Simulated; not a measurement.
**Geometry relaxation of LiOs$_{3}$ (part 1 of 2)**

The run: geometry relaxation of LiOs$_{3}$ (P1, 8 atoms in the cell). Method and program: DFT r2SCAN, scalar-relativistic, plane waves, PAW.

The structure was made by swapping elements on the sites of another compound; it need not be a known phase. The run did not end well. It belongs to a series of runs on one base structure; here: Cu3Au (L1_2) type (Pm-3m, No. 221); cell x2, atoms moved at random (sigma 0.15 Å) and cell strained at random (1.5 %), then relaxed without symmetry.

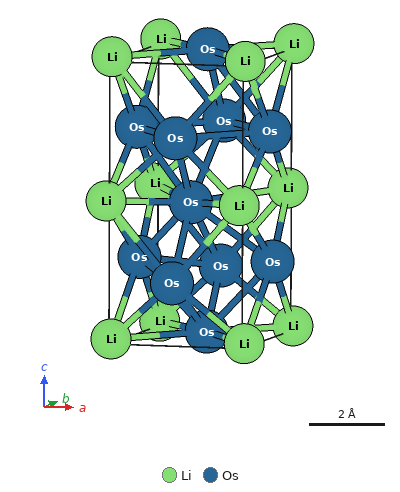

The structure as given in the input (ball-and-stick view of the cell of the calculation, seen slightly off an axis).

Input
```yaml
crystal:
  lattice:
    - [-3.815785437, -0.0213123282, -0.0161291999]
    - [-0.0161291999, -0.0202828578, -3.8439665688]
    - [-0.0426246563, -7.6797454783, -0.0405657157]
  atoms:
    - { symbol: Li, position: [0.9595318219, 0.0416365519, 0.5034542563] }
    - { symbol: Li, position: [1.0258077876, -0.0279927622, 0.0199472034] }
    - { symbol: Os, position: [1.0235047489, 0.4918608639, 0.7389244959] }
    - { symbol: Os, position: [1.0452000362, 0.4972882113, 0.2780478903] }
    - { symbol: Os, position: [0.5409763289, 0.5261593219, 1.0200653221] }
    - { symbol: Os, position: [0.4365367389, 0.4796262937, 0.4792463201] }
    - { symbol: Os, position: [0.5000918327, -0.0181239798, 0.7382081877] }
    - { symbol: Os, position: [0.4683507048, 0.0095454992, 0.2221063241] }
basis:
  ecutwfc: 500
kpoints:
  mp_grid: { grid: [6, 6, 4] }
hamiltonian:
  xc: r2scan
scf:
  occupations: { method: gaussian, width: 0.1 }
output:
  forces: true
  stress: true
  eigenvalues: true
relax:
  adjacent_minimum: "off"
  f_tol: 0.015
  max_steps: 120
  cell: { stress_tol: 0.15 }
```

Run on 1 thread of Arm Neoverse V1, 24 GiB of memory available, shared host.

Launch command:
```bash
dft run input.yaml --threads 1 --pin off --max-ram 2560MiB --backend cpu --events-out ev --progress --plain --runs-dir out
```

The program's output
```
Engine: dft, aarch64-unknown-linux-gnu
Pseudopotentials: kind: paw
Pseudopotential: Li, paw, valence charge 3, recommended cutoff 500 eV (meta_gga), Li.paw
Pseudopotential: Os, paw, valence charge 16, recommended cutoff 500 eV (meta_gga), Os.paw
Functional definition: r2SCAN
  parameter k0 = 0.174
  parameter k1 = 0.065
  parameter a1 = 4.9479
  exchange = r2scan_x(k0 = k0, k1 = k1, a1 = a1)
  correlation = r2scan_c
Crystal: 8 atoms, lattice volume = 112.636 Å³
Basis set: ecut = 500 eV, 2811 PW (Γ), exchange–correlation on 120×120×240 points (64 copies of the dense FFT grid, shifted against one another)
Bands: 62, of which v1, the nominal top of the filled ones, is band 51 counted from 1 (50 counted from 0)
Symmetry: 1 space group operations
Space group: P1 (ITA 1), of the structure as read, at distance tolerance 4.8e-5 Å
k-points: 76 of 144 (time reversal used)
Non-local potential: Li, projectors of the file, l = 0: 3, l = 1: 2, l = 2: 1
Non-local potential: Os, projectors of the file, l = 0: 3, l = 1: 2, l = 2: 2, l = 3: 1
PAW form: soft (Blöchl's): semilocal exchange-correlation on the pseudo side does not see the compensation charge
PAW frozen core: Os, regenerated for the run's functional (the file was generated under x = pbe(κ = 0.804, μ = 0.2195149727645171), c = pbe(β = 0.06672455060314922))
PAW one-centre angular grid: Li, 302 points (default); XC on 327 of its mesh's 2665 points in the sphere
PAW one-centre angular grid: Os, 590 points (default); XC on 160 Gauss nodes
Initial density: superposition of atomic densities (neutral atoms: chi_scale 0, normalization atom), corrected by the library's trained network
Initial wavefunctions: pseudopotential atomic-orbital guess
Functional: x = r2scan, c = r2scan; τ floored in thin density (d = 2e-4 eV/Å³)
SCF iter   1: F=—  HF=-68789.671961 eV  |F-HF|=—  |Δ(HF+E_count)|=         —  Δρ=1.34e-2  dr2=1.96e-1  dr2_τ=1.61e-1  ethr=1.77e-3  ⟨swp⟩=5.7  Hψ=16443  notcnv=0
preconditioner: auto → Kerker (q_TF=auto, 2.684 Å⁻¹)  [metal: Δε(μ)=0.011 eV  Ē_g=5.591 eV  σ=0.100 eV  W_gap=0.06  n_scr=38 (ndim 8)  ℏωp=24.7 eV  f_vac=0.000  D(μ)=8.68/eV (n_scr^D=102)]
SCF iter   2: F=—  HF=-68789.821816 eV  |F-HF|=—  |Δ(HF+E_count)|=   1.50e-1  Δρ=7.94e-3  dr2=4.79e-2  dr2_τ=1.10e-2  ethr=1.92e-4  ⟨swp⟩=2.6  Hψ=7653  notcnv=0  defer=134
SCF iter   3: F=—  HF=-68789.824546 eV  |F-HF|=—  |Δ(HF+E_count)|=   2.73e-3  Δρ=4.26e-3  dr2=2.83e-2  dr2_τ=3.69e-3  ethr=4.70e-5  ⟨swp⟩=2.1  Hψ=5899  notcnv=0  defer=134
SCF iter   4: F=—  HF=-68789.826958 eV  |F-HF|=—  |Δ(HF+E_count)|=   2.41e-3  Δρ=1.76e-3  dr2=1.24e-2  dr2_τ=1.10e-3  ethr=2.77e-5  ⟨swp⟩=2.4  Hψ=6065  notcnv=0  defer=134
SCF iter   5: F=—  HF=-68789.826778 eV  |F-HF|=—  |Δ(HF+E_count)|=   1.80e-4  Δρ=8.94e-4  dr2=1.94e-3  dr2_τ=1.95e-4  ethr=1.21e-5  ⟨swp⟩=1.0  Hψ=4550  notcnv=0  defer=134
SCF iter   6: F=—  HF=-68789.826906 eV  |F-HF|=—  |Δ(HF+E_count)|=   1.28e-4  Δρ=4.40e-4  dr2=5.67e-4  dr2_τ=5.23e-5  ethr=1.90e-6  ⟨swp⟩=1.0  Hψ=4552  notcnv=0  defer=134
SCF iter   7: F=—  HF=-68789.826903 eV  |F-HF|=—  |Δ(HF+E_count)|=   3.19e-6  Δρ=2.06e-4  dr2=9.67e-5  dr2_τ=1.36e-5  ethr=5.56e-7  ⟨swp⟩=1.2  Hψ=4669  notcnv=0  defer=134
SCF iter   8: F=—  HF=-68789.826899 eV  |F-HF|=—  |Δ(HF+E_count)|=   3.58e-6  Δρ=7.71e-5  dr2=1.29e-5  dr2_τ=1.54e-6  ethr=9.48e-8  ⟨swp⟩=2.0  Hψ=6216  notcnv=0  defer=136
SCF iter   9: F=—  HF=-68789.826902 eV  |F-HF|=—  |Δ(HF+E_count)|=   2.47e-6  Δρ=1.09e-4  dr2=2.92e-5  dr2_τ=4.49e-6  ethr=1.26e-8  ⟨swp⟩=2.0  Hψ=6430  notcnv=0  defer=136  recentre
SCF iter  10: F=—  HF=-68789.826899 eV  |F-HF|=—  |Δ(HF+E_count)|=   2.27e-6  Δρ=1.92e-5  dr2=5.43e-7  dr2_τ=2.78e-8  ethr=1.26e-8  ⟨swp⟩=2.0  Hψ=5902  notcnv=0  defer=136
SCF iter  11: F=—  HF=-68789.826900 eV  |F-HF|=—  |Δ(HF+E_count)|=   1.38e-7  Δρ=9.08e-6  dr2=2.46e-7  dr2_τ=2.84e-8  ethr=5.33e-10  ⟨swp⟩=2.0  Hψ=6533  notcnv=0  defer=136
SCF iter  12: F=—  HF=-68789.826900 eV  |F-HF|=—  |Δ(HF+E_count)|=   8.96e-9  Δρ=7.82e-6  dr2=1.33e-7  dr2_τ=2.97e-8  ethr=2.42e-10  ⟨swp⟩=2.0  Hψ=6214  notcnv=0  defer=136
SCF iter  13: F=-68789.826900 eV  HF=-68789.826900 eV  |F-HF|=1.11e-8  |Δ(HF+E_count)|=   1.60e-9  Δρ=3.11e-6  dr2=1.83e-8  dr2_τ=6.73e-10  ethr=9.80e-11  ⟨swp⟩=7.9  Hψ=12622  notcnv=0
SCF 1 converged in 13 iterations: F = -68789.826900 eV  dr2 = 1.83e-8
  greatest PAW one-centre occupation: 1.000 electrons in one spin orbital (limit 2), on the Os atom at site 3 (counted from 0), in its partial waves of l = 0
relax step   1: F+E_penalty+E_count = -68789.82689958 eV  Δ(F+E_penalty+E_count) = +0.000e0 eV  max|allowed force component| = 4.636e0 eV/Å  Δτ_max = 0.0000 Å  P = +2.547 GPa  Ω = 112.636 Å³  (13 SCF iters, dr2 threshold 1.00e-7 eV, accepted)
Crystal: 8 atoms, lattice volume = 107.197 Å³
Basis set: ecut = 500 eV, 2731 PW (Γ), exchange–correlation on 120×120×240 points (64 copies of the dense FFT grid, shifted against one another)
Initial density: handed on by an earlier stage of this run
Initial wavefunctions: those handed on with the density
iter 1 solved again at ethr=2.21e-3 eV; its pass at ethr=3.10e-3 eV (dr2=2.26e0 eV) is discarded
SCF iter   1: F=—  HF=-68788.886724 eV  |F-HF|=—  |Δ(HF+E_count)|=         —  Δρ=2.73e-2  dr2=2.28e0  dr2_τ=2.25e1  ethr=2.21e-3  ⟨swp⟩=1.0  Hψ=19418  notcnv=0
preconditioner: auto → Kerker (q_TF=auto, 2.706 Å⁻¹)  [metal: Δε(μ)=0.006 eV  Ē_g=5.748 eV  σ=0.100 eV  W_gap=0.04  n_scr=38 (ndim 8)  ℏωp=25.4 eV  f_vac=0.000  D(μ)=9.41/eV (n_scr^D=116)]
SCF iter   2: F=—  HF=-68791.453385 eV  |F-HF|=—  |Δ(HF+E_count)|=    2.57e0  Δρ=1.71e-2  dr2=5.15e-1  dr2_τ=1.19e-1  ethr=2.21e-3  ⟨swp⟩=2.0  Hψ=7593  notcnv=0  defer=2
SCF iter   3: F=—  HF=-68791.441750 eV  |F-HF|=—  |Δ(HF+E_count)|=   1.16e-2  Δρ=9.52e-3  dr2=2.26e-1  dr2_τ=3.04e-2  ethr=5.05e-4  ⟨swp⟩=1.7  Hψ=5324  notcnv=0  defer=18
SCF iter   4: F=—  HF=-68791.436903 eV  |F-HF|=—  |Δ(HF+E_count)|=   4.85e-3  Δρ=3.62e-3  dr2=1.91e-2  dr2_τ=2.67e-3  ethr=2.22e-4  ⟨swp⟩=1.0  Hψ=4786  notcnv=0  defer=18
SCF iter   5: F=—  HF=-68791.436281 eV  |F-HF|=—  |Δ(HF+E_count)|=   6.21e-4  Δρ=2.08e-3  dr2=1.56e-2  dr2_τ=2.58e-3  ethr=1.87e-5  ⟨swp⟩=2.0  Hψ=6514  notcnv=0  defer=18
SCF iter   6: F=—  HF=-68791.435581 eV  |F-HF|=—  |Δ(HF+E_count)|=   7.01e-4  Δρ=1.06e-3  dr2=1.18e-3  dr2_τ=9.83e-5  ethr=1.53e-5  ⟨swp⟩=1.1  Hψ=4623  notcnv=0  defer=18
SCF iter   7: F=—  HF=-68791.435704 eV  |F-HF|=—  |Δ(HF+E_count)|=   1.23e-4  Δρ=4.26e-4  dr2=5.28e-4  dr2_τ=5.80e-5  ethr=1.16e-6  ⟨swp⟩=2.0  Hψ=6676  notcnv=0  defer=18
SCF iter   8: F=—  HF=-68791.435698 eV  |F-HF|=—  |Δ(HF+E_count)|=   5.70e-6  Δρ=2.19e-4  dr2=9.69e-5  dr2_τ=1.31e-5  ethr=5.18e-7  ⟨swp⟩=1.2  Hψ=4623  notcnv=0  defer=24
SCF iter   9: F=—  HF=-68791.435706 eV  |F-HF|=—  |Δ(HF+E_count)|=   8.07e-6  Δρ=8.07e-5  dr2=1.11e-5  dr2_τ=1.79e-6  ethr=9.50e-8  ⟨swp⟩=2.1  Hψ=6355  notcnv=0  defer=24
SCF iter  10: F=—  HF=-68791.435707 eV  |F-HF|=—  |Δ(HF+E_count)|=   7.91e-7  Δρ=5.57e-5  dr2=6.19e-6  dr2_τ=1.27e-6  ethr=1.09e-8  ⟨swp⟩=2.0  Hψ=6472  notcnv=0  defer=24
SCF iter  11: F=—  HF=-68791.435707 eV  |F-HF|=—  |Δ(HF+E_count)|=   3.05e-7  Δρ=2.17e-5  dr2=8.77e-7  dr2_τ=1.33e-8  ethr=6.07e-9  ⟨swp⟩=1.0  Hψ=4584  notcnv=0  defer=24
SCF iter  12: F=-68791.435707 eV  HF=-68791.435707 eV  |F-HF|=6.67e-8  |Δ(HF+E_count)|=   1.10e-8  Δρ=6.86e-6  dr2=9.69e-8  dr2_τ=3.82e-9  ethr=7.84e-10  ⟨swp⟩=6.7  Hψ=13559  notcnv=0
SCF 2 converged in 12 iterations: F = -68791.435707 eV  dr2 = 9.69e-8
  greatest PAW one-centre occupation: 1.000 electrons in one spin orbital (limit 2), on the Os atom at site 4 (counted from 0), in its partial waves of l = 0
relax step   2: F+E_penalty+E_count = -68791.43570681 eV  Δ(F+E_penalty+E_count) = -1.609e0 eV  max|allowed force component| = 7.950e-1 eV/Å  Δτ_max = 0.1941 Å  P = +4.643 GPa  Ω = 107.197 Å³  energy of the carried Pulay correction = +3.285e-3 eV  (12 SCF iters, dr2 threshold 8.00e-7 eV, accepted)
Crystal: 8 atoms, lattice volume = 107.798 Å³
Basis set: ecut = 500 eV, 2739 PW (Γ), exchange–correlation on 120×120×240 points (64 copies of the dense FFT grid, shifted against one another)
iter 1 solved again at ethr=8.82e-4 eV; its pass at ethr=3.10e-3 eV (dr2=9.00e-1 eV) is discarded
SCF iter   1: F=—  HF=-68788.542760 eV  |F-HF|=—  |Δ(HF+E_count)|=         —  Δρ=2.53e-2  dr2=9.03e-1  dr2_τ=2.19e1  ethr=8.82e-4  ⟨swp⟩=1.0  Hψ=20562  notcnv=0
preconditioner: auto → Kerker (q_TF=auto, 2.703 Å⁻¹)  [metal: Δε(μ)=0.004 eV  Ē_g=5.739 eV  σ=0.100 eV  W_gap=0.02  n_scr=38 (ndim 8)  ℏωp=25.3 eV  f_vac=0.000  D(μ)=8.37/eV (n_scr^D=92)]
SCF iter   2: F=—  HF=-68791.706854 eV  |F-HF|=—  |Δ(HF+E_count)|=    3.16e0  Δρ=1.67e-2  dr2=6.19e-1  dr2_τ=7.78e-2  ethr=8.82e-4  ⟨swp⟩=2.2  Hψ=8994  notcnv=0  defer=2
SCF iter   3: F=—  HF=-68791.695990 eV  |F-HF|=—  |Δ(HF+E_count)|=   1.09e-2  Δρ=9.61e-3  dr2=1.10e-1  dr2_τ=2.34e-2  ethr=6.07e-4  ⟨swp⟩=1.2  Hψ=4916  notcnv=0  defer=2
SCF iter   4: F=—  HF=-68791.702853 eV  |F-HF|=—  |Δ(HF+E_count)|=   6.86e-3  Δρ=4.93e-3  dr2=2.82e-2  dr2_τ=3.96e-3  ethr=1.08e-4  ⟨swp⟩=1.0  Hψ=4808  notcnv=0  defer=2
SCF iter   5: F=—  HF=-68791.705171 eV  |F-HF|=—  |Δ(HF+E_count)|=   2.32e-3  Δρ=2.71e-3  dr2=1.87e-2  dr2_τ=2.49e-3  ethr=2.76e-5  ⟨swp⟩=2.2  Hψ=6261  notcnv=0  defer=2
SCF iter   6: F=—  HF=-68791.704197 eV  |F-HF|=—  |Δ(HF+E_count)|=   9.74e-4  Δρ=1.54e-3  dr2=4.44e-3  dr2_τ=1.36e-4  ethr=1.84e-5  ⟨swp⟩=1.1  Hψ=4795  notcnv=0  defer=3
SCF iter   7: F=—  HF=-68791.703829 eV  |F-HF|=—  |Δ(HF+E_count)|=   3.67e-4  Δρ=3.76e-4  dr2=3.76e-4  dr2_τ=2.36e-5  ethr=4.35e-6  ⟨swp⟩=1.2  Hψ=4970  notcnv=0  defer=3
SCF iter   8: F=—  HF=-68791.703856 eV  |F-HF|=—  |Δ(HF+E_count)|=   2.67e-5  Δρ=3.35e-4  dr2=2.73e-4  dr2_τ=3.70e-5  ethr=3.69e-7  ⟨swp⟩=2.2  Hψ=5832  notcnv=0  defer=6
SCF iter   9: F=—  HF=-68791.703844 eV  |F-HF|=—  |Δ(HF+E_count)|=   1.20e-5  Δρ=7.30e-5  dr2=7.74e-6  dr2_τ=1.06e-6  ethr=2.68e-7  ⟨swp⟩=1.6  Hψ=5259  notcnv=0  defer=6
SCF iter  10: F=—  HF=-68791.703846 eV  |F-HF|=—  |Δ(HF+E_count)|=   2.05e-6  Δρ=4.31e-5  dr2=4.60e-6  dr2_τ=7.17e-7  ethr=7.59e-9  ⟨swp⟩=2.0  Hψ=6511  notcnv=0  defer=6
SCF iter  11: F=—  HF=-68791.703846 eV  |F-HF|=—  |Δ(HF+E_count)|=   1.67e-7  Δρ=2.15e-5  dr2=8.08e-7  dr2_τ=1.64e-7  ethr=7.84e-10  ⟨swp⟩=6.0  Hψ=16691  notcnv=0
SCF iter  12: F=-68791.703846 eV  HF=-68791.703846 eV  |F-HF|=1.53e-7  |Δ(HF+E_count)|=   6.35e-8  Δρ=9.57e-6  dr2=2.07e-7  dr2_τ=2.84e-8  ethr=7.84e-10  ⟨swp⟩=3.2  Hψ=12352  notcnv=0
SCF 3 converged in 12 iterations: F = -68791.703846 eV  dr2 = 2.07e-7
  greatest PAW one-centre occupation: 1.000 electrons in one spin orbital (limit 2), on the Os atom at site 5 (counted from 0), in its partial waves of l = 0
relax step   3: F+E_penalty+E_count = -68791.70384563 eV  Δ(F+E_penalty+E_count) = -2.681e-1 eV  max|allowed force component| = 6.066e-1 eV/Å  Δτ_max = 0.2000 Å  P = +3.749 GPa  Ω = 107.798 Å³  energy of the carried Pulay correction = +2.914e-3 eV  (12 SCF iters, dr2 threshold 8.00e-7 eV, accepted)
Crystal: 8 atoms, lattice volume = 110.798 Å³
Basis set: ecut = 500 eV, 2805 PW (Γ), exchange–correlation on 120×120×240 points (64 copies of the dense FFT grid, shifted against one another)
iter 1 solved again at ethr=7.59e-4 eV; its pass at ethr=3.10e-3 eV (dr2=7.74e-1 eV) is discarded
SCF iter   1: F=—  HF=-68787.478481 eV  |F-HF|=—  |Δ(HF+E_count)|=         —  Δρ=2.61e-2  dr2=7.79e-1  dr2_τ=2.57e1  ethr=7.59e-4  ⟨swp⟩=1.0  Hψ=20339  notcnv=0
preconditioner: auto → Kerker (q_TF=auto, 2.691 Å⁻¹)  [metal: Δε(μ)=0.003 eV  Ē_g=5.477 eV  σ=0.100 eV  W_gap=0.02  n_scr=38 (ndim 8)  ℏωp=24.9 eV  f_vac=0.000  D(μ)=8.50/eV (n_scr^D=100)]
SCF iter   2: F=—  HF=-68791.543132 eV  |F-HF|=—  |Δ(HF+E_count)|=    4.06e0  Δρ=1.30e-2  dr2=1.54e-1  dr2_τ=3.10e-2  ethr=7.59e-4  ⟨swp⟩=2.1  Hψ=9035  notcnv=0  defer=2
SCF iter   3: F=—  HF=-68791.566080 eV  |F-HF|=—  |Δ(HF+E_count)|=   2.29e-2  Δρ=8.36e-3  dr2=8.02e-2  dr2_τ=1.72e-2  ethr=1.51e-4  ⟨swp⟩=1.2  Hψ=5118  notcnv=0  defer=2
SCF iter   4: F=—  HF=-68791.573598 eV  |F-HF|=—  |Δ(HF+E_count)|=   7.52e-3  Δρ=4.10e-3  dr2=2.45e-2  dr2_τ=5.94e-3  ethr=7.86e-5  ⟨swp⟩=1.9  Hψ=5848  notcnv=0  defer=2
SCF iter   5: F=—  HF=-68791.575309 eV  |F-HF|=—  |Δ(HF+E_count)|=   1.71e-3  Δρ=1.05e-3  dr2=1.33e-3  dr2_τ=1.19e-4  ethr=2.40e-5  ⟨swp⟩=1.9  Hψ=6226  notcnv=0  defer=3
SCF iter   6: F=—  HF=-68791.575482 eV  |F-HF|=—  |Δ(HF+E_count)|=   1.73e-4  Δρ=8.42e-4  dr2=1.71e-3  dr2_τ=2.47e-4  ethr=1.30e-6  ⟨swp⟩=2.1  Hψ=6403  notcnv=0  defer=3
SCF iter   7: F=—  HF=-68791.575367 eV  |F-HF|=—  |Δ(HF+E_count)|=   1.15e-4  Δρ=1.99e-4  dr2=5.27e-5  dr2_τ=3.38e-6  ethr=1.30e-6  ⟨swp⟩=1.1  Hψ=4630  notcnv=0  defer=3
SCF iter   8: F=—  HF=-68791.575381 eV  |F-HF|=—  |Δ(HF+E_count)|=   1.47e-5  Δρ=8.59e-5  dr2=1.49e-5  dr2_τ=1.65e-6  ethr=5.17e-8  ⟨swp⟩=2.0  Hψ=6547  notcnv=0  defer=8
SCF iter   9: F=—  HF=-68791.575382 eV  |F-HF|=—  |Δ(HF+E_count)|=   5.99e-8  Δρ=6.31e-5  dr2=1.06e-5  dr2_τ=1.26e-6  ethr=1.46e-8  ⟨swp⟩=2.1  Hψ=5850  notcnv=0  defer=8
SCF iter  10: F=-68791.575381 eV  HF=-68791.575381 eV  |F-HF|=1.01e-7  |Δ(HF+E_count)|=   5.80e-7  Δρ=1.26e-5  dr2=2.59e-7  dr2_τ=1.24e-8  ethr=7.84e-10  ⟨swp⟩=5.9  Hψ=16618  notcnv=0
SCF 4 converged in 10 iterations: F = -68791.575381 eV  dr2 = 2.59e-7
relax step   4: F+E_penalty+E_count = -68791.57538085 eV  Δ(F+E_penalty+E_count) = +1.285e-1 eV  max|allowed force component| = 2.953e-1 eV/Å  Δτ_max = 0.2000 Å  P = -5.747 GPa  Ω = 110.798 Å³  energy of the carried Pulay correction = +1.092e-3 eV  (10 SCF iters, dr2 threshold 8.00e-7 eV, rejected (line search))
Crystal: 8 atoms, lattice volume = 108.482 Å³
iter 1 solved again at ethr=4.95e-4 eV; its pass at ethr=3.10e-3 eV (dr2=5.04e-1 eV) is discarded
SCF iter   1: F=—  HF=-68788.654708 eV  |F-HF|=—  |Δ(HF+E_count)|=         —  Δρ=2.26e-2  dr2=5.08e-1  dr2_τ=2.23e1  ethr=4.95e-4  ⟨swp⟩=1.0  Hψ=20494  notcnv=0
```

Time and hardware: the r2SCAN cell relaxation behind this (8 atoms in its input) was stopped at its time limit after 11 min of wall time on one thread of Arm Neoverse V1. The machine was shared with other jobs. The program was a development build.
